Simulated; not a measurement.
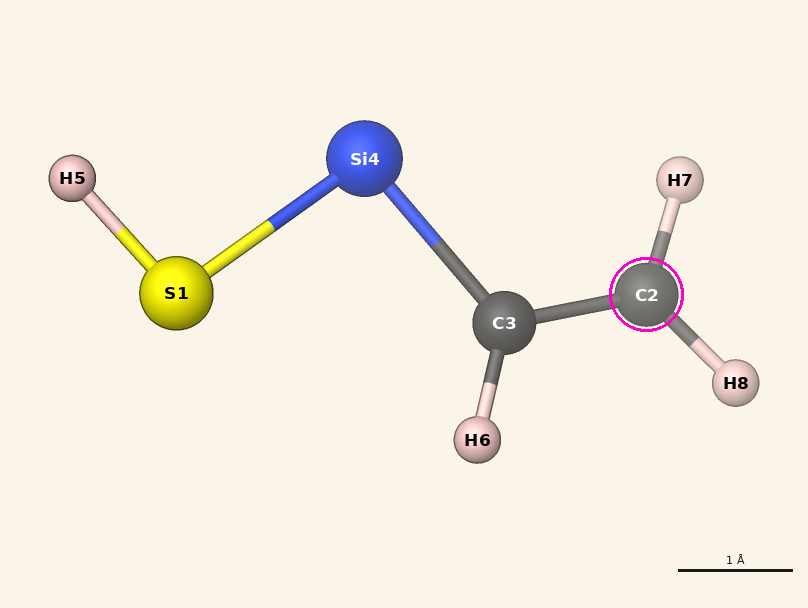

Orthographic view. Depth is shown by fading: the farther an atom, the more it takes the colour of the background. Computed geometry: PBE-D4/def2-SVP optimisation. No frequency run is at hand to confirm it as a minimum.

### Name the neighbours of the circled atom.

The circled atom is C2; it is bonded to C3, H7, H8.

### What is the shortest path along bonds from the circled atom to H5?

C2–C3–Si4–S1–H5, 4 bonds; through space the two are 5.30 Å apart.

### Which two atoms are farthest apart in space?

H5 and H8, 6.24 Å.

The run behind this (8 atoms in its input) took 46 s (wall time) on 2 threads of Intel Xeon Platinum 8488C. The host was shared, and the program was a development build.
